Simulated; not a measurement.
## H-GeGe-H chair monolayer: gap against applied field, fitted and tested on a withheld row

System: H-GeGe-H chair monolayer, 2 H and 2 Ge in the cell. Cell as run: a = 4.042, b = 4.042, c = 21.843 Å, angles 90.0, 90.0, 120.0°, 4 atoms. From the study “H-GeGe-H chair monolayer in a perpendicular field”.

Method: plane-wave DFT, PBE-D3(BJ), built-in PAW; response to a field along the normal, atoms held. The program's warnings: xc potential rough in thin density. Semilocal functionals give gaps that are too small, and excitons are not included. The field series itself is without spin-orbit coupling.

The smaller of the gaps on the path and on the k-mesh, counted as 0 under 0.03 eV.

Results; the value marked ? is withheld:

| applied field (V/Å) | gap (eV) |
| --- | --- |
| -0.2 | 1.1114 |
| -0.1 | 1.1120 |
| 0 | 1.1122 |
| 0.1 | 1.1120 |
| 0.2 | ? |
| 0.35 | 1.1098 |

Q: Choose a law, fit it, and give the withheld gap (applied field = 0.2 V/Å).

**Law.** A field shifts band edges to first order where they sit on different layers and to second order through mixing, so the gap is fitted as a parabola in the field. In symbols, E_g = c0 + c1 F + c2 F², with gap in eV.

**Fit.** Least squares on 5 rows gives c0 = 1.1122, c1 = 3.8133e-5 and c2 = -0.019687.

| applied field (V/Å) | computed | fit | computed − fit |
| --- | --- | --- | --- |
| -0.2 | 1.1114 | 1.11140 | 0.00000 |
| -0.1 | 1.1120 | 1.11200 | 0.00000 |
| 0 | 1.1122 | 1.11220 | 0.00000 |
| 0.1 | 1.1120 | 1.11201 | -0.00001 |
| 0.35 | 1.1098 | 1.10980 | 0.00000 |

The linear term is 3.8e-5 eV per V/Å and the quadratic one -0.0197 eV per (V/Å)².

**Prediction.** At applied field = 0.2 V/Å the law predicts 1.11142 eV. The computed value is 1.1114 eV, within one unit of its last digit of the prediction. The row lies between fitted rows, so this is an interpolation. The miss is of the size of the rounding of the printed values.

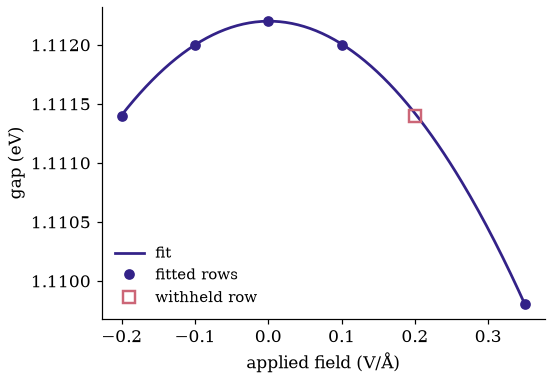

The rows, the fitted law and the withheld row.

Measured cost of this study's runs, whether or not they are used above (PBE-D3(BJ), GeH, 4 atoms, k-mesh 12×12×1, cutoff 420 eV), all on 2 threads of AMD EPYC 7B13 (Zen 3), shared host:

| run | runs | wall time |
| --- | --- | --- |
| SCF, bands and DOS | 2 | 37 to 38 s each |
| SCF and bands | 4 | 8.2 to 9 s each |

[Hosts, paths, dates, database ids (printed as entryN), source tags and the programs' standing remarks are cut or masked in the printed files.]

[Maps of the electrostatic potential energy from the program leave out the sawtooth potential of an applied field or a dipole correction, so their vacuum need not be flat; planar profiles and work functions include it.]
